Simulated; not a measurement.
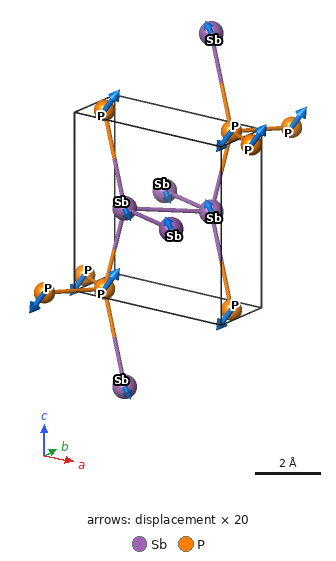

A relaxation of solid SbP (a generated structure, set up in P2_1/m). The starting structure is drawn; blue arrows show the displacements (the part carried along by the change of the cell is left out), magnified 20 times.

Style: ball-and-stick. Shown: the cell of the calculation, slightly off an axis.

Theory: DFT PBE, scalar-relativistic, plane waves, PAW.

Input file:
```yaml
crystal:
  lattice:
    - [4.8781494675, 0.0, 0.0]
    - [0.0, 3.8590475078, 0.0]
    - [-0.9709265309, 0.0, 5.5039607538]
  atoms:
    - { symbol: Sb, position: [0.2736649346, 0.25, 0.4905497459] }
    - { symbol: Sb, position: [0.7263350654, 0.75, 0.5094502541] }
    - { symbol: P, position: [0.136151341, 0.25, 0.0128073307] }
    - { symbol: P, position: [0.863848659, 0.75, 0.9871926693] }
basis:
  ecutwfc: 420
kpoints:
  mp_grid: { grid: [10, 12, 8] }
hamiltonian:
  xc: pbe
scf:
  occupations: { method: gaussian, width: 0.1 }
output:
  forces: true
  stress: true
  eigenvalues: true
relax:
  adjacent_minimum: "off"
  f_tol: 0.01
  max_steps: 80
  cell: { stress_tol: 0.05 }
```

Launched with:
```bash
dft run input.yaml --threads 1 --pin off --max-ram 2560MiB --backend cpu --events-out ev --progress --plain --runs-dir out
```

Q: Which element moves most?

A: Phosphorus: up to 0.042 Å, against 0.022 Å for antimony.

Q: What happened in the run?

A: After 5 accepted moves (8 points after the start) the energy has fallen by 3.1 meV per atom. The largest force component goes from 0.072 to 0.0038 eV/Å. The pressure goes from 0.20 to 0.01 GPa. The line search rejected the trial steps at points 2, 5 of the run, counted from 0. The SCF was repeated once at an unchanged geometry on a basis and grid sized afresh for the cell, which shifted the energy by 0.1 meV per atom at most. The largest moves relative to the cell, 0.042 Å, are those of P3 and P4. P3 goes along [2 0 3]. By element the largest moves are P 0.042 Å, Sb 0.022 Å. Cell: a 4.878 → 4.937 Å (+1.2 %), b 3.859 → 3.825 Å (−0.9 %), c 5.589 → 5.738 Å (+2.7 %), β 100.0° → 103.1°. Volume +1.8 %. Among the contacts that change: Sb1–P3 3.106 → 3.269 Å, Sb1–P3 (another image) 2.638 → 2.614 Å, P3–P4 2.333 → 2.349 Å, Sb1–Sb2 2.920 → 2.905 Å. Among the angles between lasting bonds that change: P4–P3–P4 111.6° → 109.0°. The space group stays P2_1/m (No. 11).

Timing: the PBE cell relaxation behind this (4 atoms in its input) needed 6.9 min of wall time on one thread of Arm Neoverse V1, with a peak memory of 0.79 GiB. The host was shared, so the time is rough. The program was a development build.
